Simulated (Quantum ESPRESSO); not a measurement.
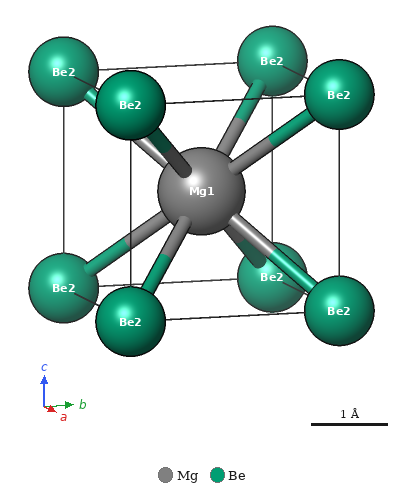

**Figure 1.** The structure as given in the input (ball-and-stick view of the cell of the calculation, seen slightly off an axis; atoms are numbered from 1 in the order of the input). An atom can appear more than once, as a periodic image. Near neighbours in the periodic cell (some may lie outside the picture): Mg has 8 Be at 2.51 Å; Be has 8 Mg at 2.51 Å.

Relaxation of cell and atoms, with input and output: MgBe

- system: MgBe (Pm-3m, 2 atoms in the cell)
- method: Kohn-Sham DFT of a periodic cell, SOGGA, PseudoDojo 0.4 SR PBE stringent, no spin polarisation (Quantum ESPRESSO 7.5)

The structure was made by swapping elements on the sites of another compound; it need not be a known phase.

## The input
```python
import numpy as np
from ase.calculators.espresso import Espresso, EspressoProfile
from ase.io import read

atoms = read('MgBe.cif')

input_data = {
    'control': {'calculation': 'scf', 'prefix': 'pwscf', 'outdir': './tmp', 'tprnfor': True, 'tstress': True, 'disk_io': 'low'},
    'system': {'ecutwfc': 106.0, 'nbnd': 13, 'input_dft': 'XC-000I-000I-150L-130L-000I-000I', 'occupations': 'smearing', 'smearing': 'mv', 'degauss': 0.00367493},
    'electrons': {'conv_thr': 4e-10, 'electron_maxstep': 120, 'mixing_beta': 0.5, 'startingwfc': 'random', 'mixing_ndim': 12, 'diagonalization': 'rmm-paro'},
}
pseudopotentials = {'Be': 'Be.upf', 'Mg': 'Mg.upf'}
profile = EspressoProfile(command='pw.x', pseudo_dir='pseudo')
dft = Espresso(profile=profile, input_data=input_data, pseudopotentials=pseudopotentials, kpts=(9, 9, 9), koffset=(0, 0, 0))
atoms.calc = dft

from ase.optimize import LBFGS
from ase.filters import FrechetCellFilter
done = LBFGS(FrechetCellFilter(atoms), trajectory='opt.traj').run(fmax=0.02, steps=30)
print('converged', done)
print('cell (A)', np.round(atoms.cell.cellpar(), 5))
print(f'energy {atoms.get_potential_energy():.8f} eV')
print('forces (eV/A)')
print(np.round(atoms.get_forces(), 6))
print('stress (eV/A^3, Voigt)')
print(np.round(atoms.get_stress(), 8))
print(f'Fermi level {dft.get_fermi_level():.4f} eV')
```

## File MgBe.cif
```
data_MgBe
_cell_length_a 2.90235227
_cell_length_b 2.90235227
_cell_length_c 2.90235227
_cell_angle_alpha 90.00000000
_cell_angle_beta 90.00000000
_cell_angle_gamma 90.00000000
_space_group_name_H-M_alt 'P1'
_space_group_name_Hall 'P 1'
_space_group_IT_number 1
loop_
_space_group_symop_operation_xyz
'x,y,z'
loop_
_atom_site_label
_atom_site_type_symbol
_atom_site_symmetry_multiplicity
_atom_site_Wyckoff_symbol
_atom_site_fract_x
_atom_site_fract_y
_atom_site_fract_z
_atom_site_occupancy
Mg1 Mg 1 a 0.5000000000 0.5000000000 0.5000000000 1
Be1 Be 1 a 0.0000000000 0.0000000000 0.0000000000 1
```

Run on 1 thread of AMD EPYC (Zen 3), 16 GiB of memory available, shared host.

Launched with:
```bash
OMP_NUM_THREADS=1 python run.py
```

## Log
```
Step          Energy          fmax
LBFGS:    0    -1993.204046        1.121510
LBFGS:    1    -1993.253632        0.942756
LBFGS:    2    -1993.384393        0.110066
LBFGS:    3    -1993.386599        0.014744
converged True
cell (A) [ 3.06904  3.06904  3.06904 90.      90.      90.     ]
energy -1993.38659926 eV
forces (eV/A)
[[0. 0. 0.]
 [0. 0. 0.]]
stress (eV/A^3, Voigt)
[-0.00102007 -0.00102007 -0.00102007 -0.         -0.         -0.        ]
Fermi level 6.9735 eV
```

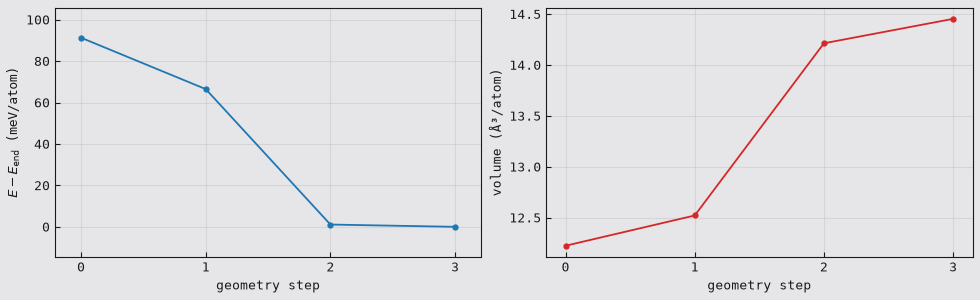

**Figure 2.** Progress of the relaxation, step by step (steps are counted from 0).

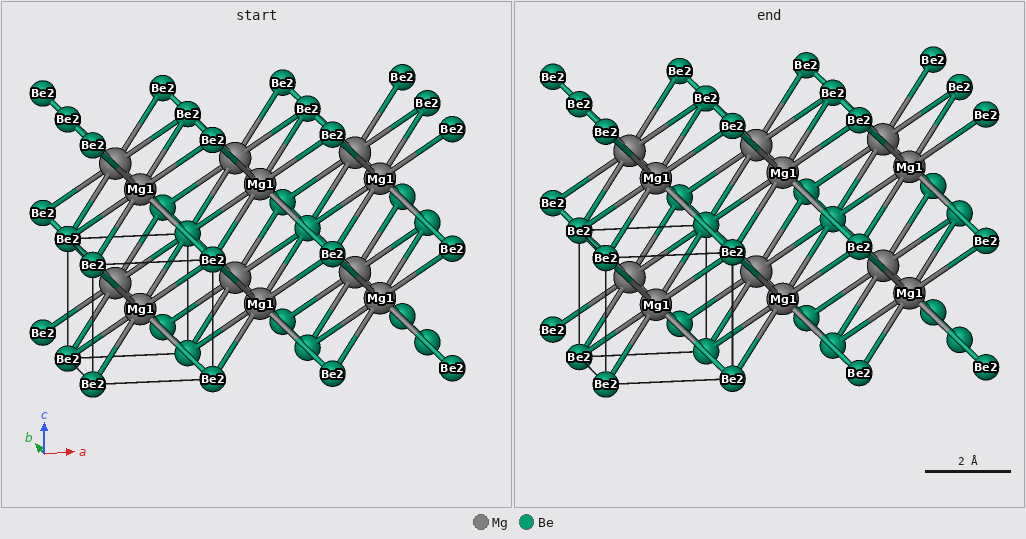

**Figure 3.** Before (left) and after (right) the relaxation, at one scale (ball-and-stick view of the cell of the calculation, repeated 3 × 2 × 2, seen slightly off an axis). The atoms keep their places relative to the cell (all moves are under 0.005 Å). Cell: a = b = c 2.902 → 3.069 Å (+5.7 %). Volume +18.2 %. Distances before and after: Mg1–Be2 2.514 → 2.658 Å. The space group stays Pm-3m (No. 221). The energy falls by 91.3 meV per atom in 3 geometry steps. All forces vanish by symmetry, so only the cell relaxes. (Atoms are counted from 1 in the order of the input.)

## Key numbers

```json
{"quantity": "outcome", "value": "converged"}
{"quantity": "space group (tolerance 0.01 Å)", "value": "Pm-3m (221)"}
{"quantity": "electrons treated", "value": "14"}
{"quantity": "free energy", "value": "−1993.3868 eV"}
{"quantity": "Fermi energy", "value": "6.973 eV"}
{"quantity": "gap on the k-point mesh", "value": "none (metallic)"}
{"quantity": "pressure", "value": "0.16 GPa"}
{"quantity": "final volume", "value": "28.91 Å³"}
{"quantity": "largest force (length of the vector) at the end", "value": "under 0.001 eV/Å"}
{"quantity": "final cell", "value": "a = 3.069 Å, b = 3.069 Å, c = 3.069 Å, α = 90.00°, β = 90.00°, γ = 90.00°"}
{"quantity": "wall time", "value": "82 s"}
{"quantity": "peak memory", "value": "0.08 GiB"}
```

## Remarks

Settings chosen away from the usual ones: startingwfc set to random; mixing_ndim set to 12; diagonalization set to rmm-paro. Further notes kept with the run: potentials made for another functional; SOGGA exchange with the correlation of PBE. Points of doubt noted for this run: potentials made for another functional; sogga exchange with the correlation of pbe.
